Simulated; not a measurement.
# Y on Mo(100): the work function

The potential energy of an electron, averaged over planes parallel to the surface, for a clean slab of Mo(100) and one with Y on its upper face (PBE). Zero is each slab's Fermi level.

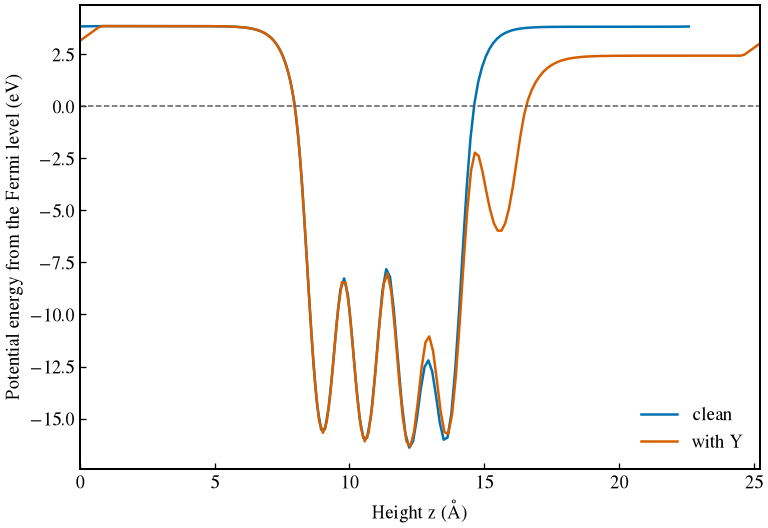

There is one Y atom to 19.8 Å² of surface. Y lowers the work function of the covered face from 3.83 to 2.44 eV; the bare lower face of the same slab stays at 3.86 eV. A drop means that the layer carries a dipole with its positive end outwards, of 0.15 e Å for each adsorbate. The slopes at the cell's edges are the counter-step of the dipole correction.

Unless a measurement is named, the values are calculated.

What the underlying runs cost (PBE, cutoff 420 eV), all on 4 threads of Arm Neoverse V2, shared host:

| run | formula | atoms | k-mesh | wall time |
| --- | --- | --- | --- | --- |
| relaxation of atoms | Mo | 4 | 12×12×1 | 15 s |
| relaxation of atoms and DOS | YMo8 | 18 | 6×6×1 | 4.5 min |
